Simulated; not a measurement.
# Bond angles in 72SiO₂–22SrO–6Al₂O₃ (mol %) glass

A 72SiO₂–22SrO–6Al₂O₃ (mol %) glass at 2.83 g/cm³. The cell comes from a melt at 4000 K, run with the pair potential of Pedone and co-workers (2006) and cooled to 300 K at 10 K/ps. After that the atoms were relaxed with PBE in the fixed cell.

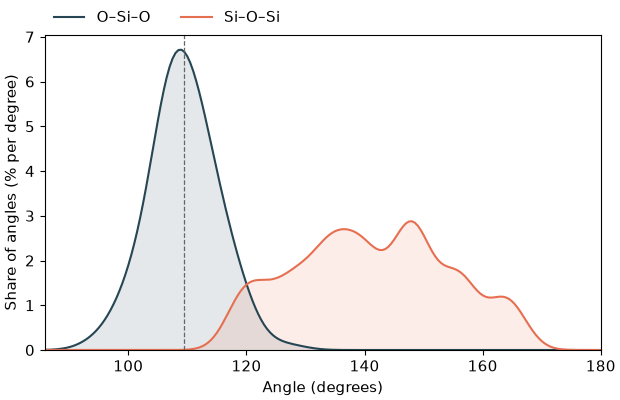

The O–Si–O angles average 109.4° with a standard deviation of 5.5°; every Si atom has four neighbours, and a regular tetrahedron has 109.5° (dashed). The Si–O–Si angles average 141.3° with a standard deviation of 12.9°. The order is thus within the units; the joints between them vary far more. The curves are smoothed by 3°.

Values given without a source come from calculations.

Measured cost: 1.9 min on 4 threads of Arm Neoverse V1, shared host (relaxation of atoms, PBE, Sr7Al4Si23O59, 93 atoms, k-mesh 1×1×1, cutoff 420 eV).
